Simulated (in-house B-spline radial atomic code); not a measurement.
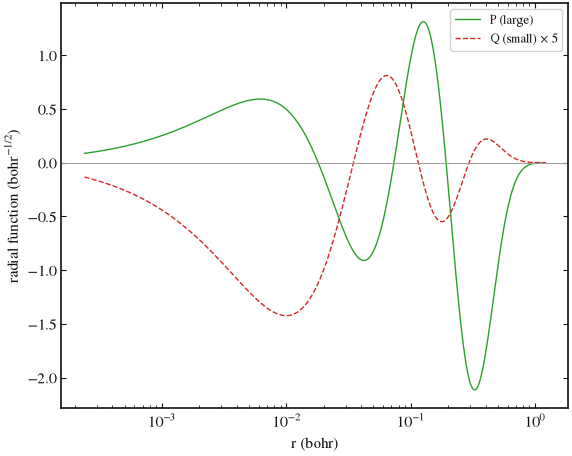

Po⁵²⁺ (Z = 84, 32 electrons) in the configuration [Ar] 3d10 4s2 4p2 (open shells shared over both j by 2j + 1). Theory: Dirac-Hartree-Fock, average of configuration, Fermi nucleus, basis-set limit (computed with an in-house B-spline radial code).

```
Z = 84
electrons = 32.0
configuration = [Ar] 3d10 4s2 4p2
hamiltonian = dirac
method = hf
spin_polarised = False
nucleus = fermi
rms_radius = 5.5628
mass_number = 209
atomic_mass = 208.982430361
speed_of_light = 137.035999084
```

The plot shows the large and small radial components of the 4s1/2 spinor.

Describe it and give its main numbers.

The spinor has κ = −1: the large component has l = 0 and 3 radial nodes (r = 0.0180, 0.0732 and 0.192 bohr), the small one has l = 1. The small component carries 0.37 % of the norm; ⟨r⟩ = 0.329 bohr and the eigenvalue is −3327 eV.

Run time: a run of the calculation behind this needed 0.66 s of wall time on one thread (processor not recorded).
